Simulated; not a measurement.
**CH₄ClNOSi: density, localisation and related maps**

Input file:

```
crystal:
  periodic: [false, false, false]
  atoms:
    - { symbol: "N", position_ang: [-0.9897, 0.2818, 1.3578] }
    - { symbol: C, position_ang: [0.0516, 0.5894, 0.706] }
    - { symbol: Cl, position_ang: [1.0534, 1.8003, 1.3155] }
    - { symbol: Si, position_ang: [0.5744, -0.3171, -0.8739] }
    - { symbol: O, position_ang: [-0.6475, -1.4698, -1.3123] }
    - { symbol: H, position_ang: [-1.0723, 0.9606, 2.1669] }
    - { symbol: H, position_ang: [1.8253, -1.0346, -0.7258] }
    - { symbol: H, position_ang: [0.6867, 0.626, -2.0209] }
    - { symbol: H, position_ang: [-1.3934, -1.4829, -0.6304] }
basis:
  gaussian: { orbitals: def2-SVP }
hamiltonian:
  xc: pbe
relax:
  f_tol: 0.02
  max_steps: 50
output:
  orbitals: {}
```

Command:

```sh
dft run input.yaml --threads 2 --pin off --max-ram 3072MiB --backend cpu --events-out ev --progress --plain --runs-dir out
```

The fields are those of the relaxed geometry.

These are results of an electronic-structure code, RKS PBE/def2-SVP, not measurements.

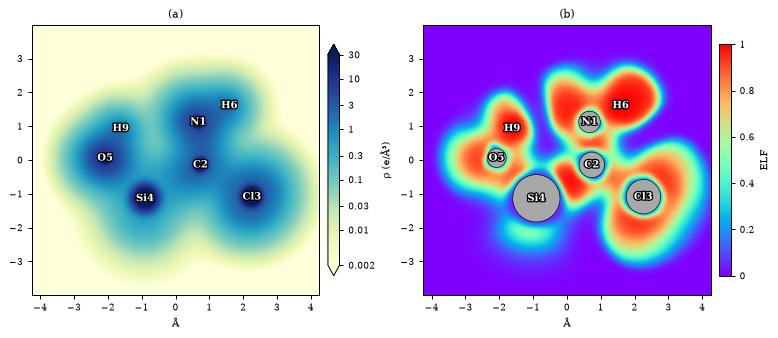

Figure 1. (a) total electron density; (b) electron localisation function on the plane of atoms C2, Si4 and O5. Grey discs cover the atomic cores in the ELF map.

Describe what can be read from this map.

Answer. Atoms in the plane: N, C, Cl, Si, O and H.
C–N (1.27 Å): ρ at the midpoint is about 2.8 e/Å³; the ELF peaks at about 0.90 between the atoms (a multiple bond).
Si–O (1.67 Å): ρ is about 1.1 e/Å³ halfway; the ELF peaks at about 0.85 between the atoms; a shared but strongly polarised pair.
C–Cl (1.79 Å): the density is about 1.3 e/Å³ at the midpoint; the ELF peaks at about 0.85 between the atoms (a covalent bond).
C–Si (1.92 Å): ρ is about 0.9 e/Å³ halfway; the ELF peaks at about 1 between the atoms (a shared electron pair).
O–H (0.98 Å): ρ at the midpoint is about 3.5 e/Å³; the ELF climbs to about 1 towards the hydrogen, as it does in any bond to H (a covalent bond by its length).
The ELF also peaks beside Cl3, O5 and N1, away from the bonds: lone-pair regions.

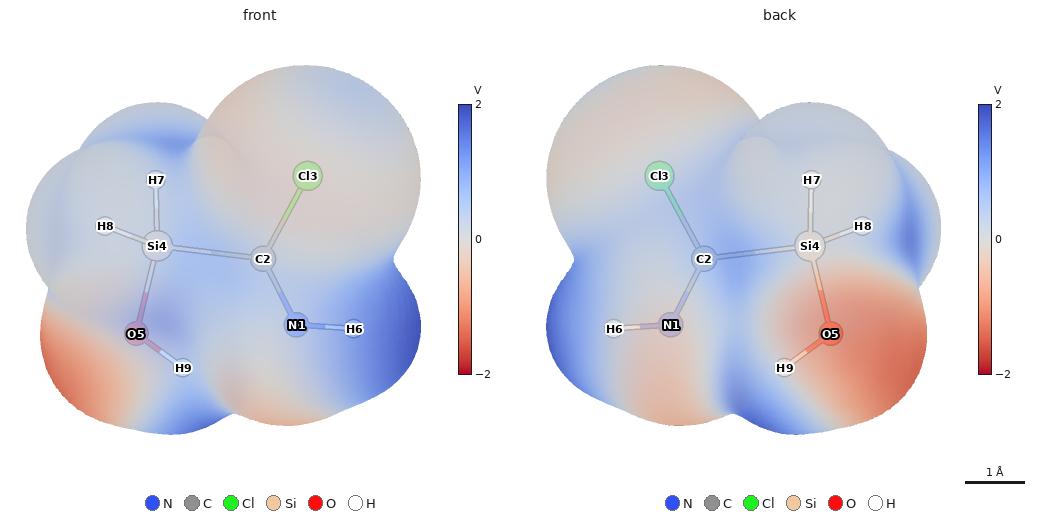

Figure 2. The molecular electrostatic potential painted on the density surface at 0.002 e/bohr³, seen from the front and from behind; red is negative and blue positive.

Which sites attract a positive test charge, and which a negative one?

Answer. A positive charge is drawn to the negative regions and a negative charge to the positive ones. The most negative region (about −1.4 V) lies over O5, the most positive (about +1.9 V) over H6. Cl3 shows a σ-hole: about +0.4 V at the tip opposite its bond, against about −0.1 V on its flanks. O5 is a likely acceptor of a hydrogen bond.

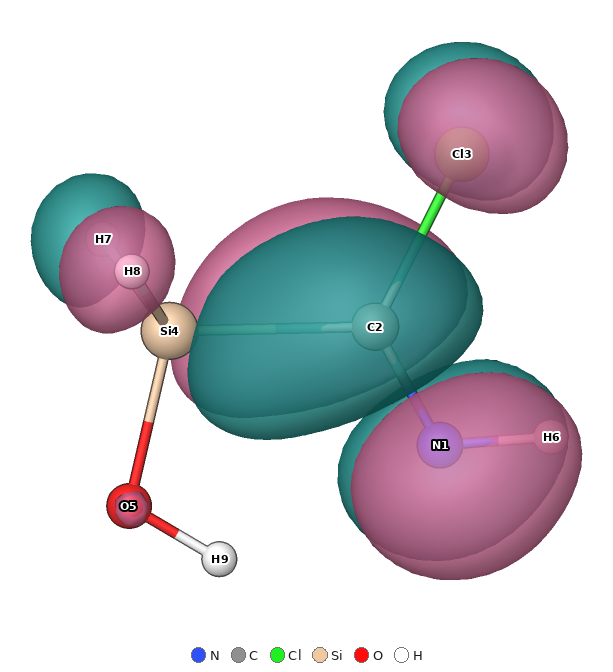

Figure 3. The LUMO at ±0.08 Å⁻³ᐟ² (teal and pink are the two phases), seen across its widest extent.

Describe this orbital and give its energy.

Answer. It lies mainly on C2 (about 35 %), N1 (about 35 %) and Cl3 (about 10 %); π-antibonding (π*) across C2–N1. Its energy is −2.19 eV.

Timing: the PBE/def2-SVP relaxation behind this (9 atoms in its input) took 19 s (wall time) on 2 threads of Arm Neoverse V2, with a peak memory of 0.18 GiB. The host was shared with other jobs. The program was a development build.
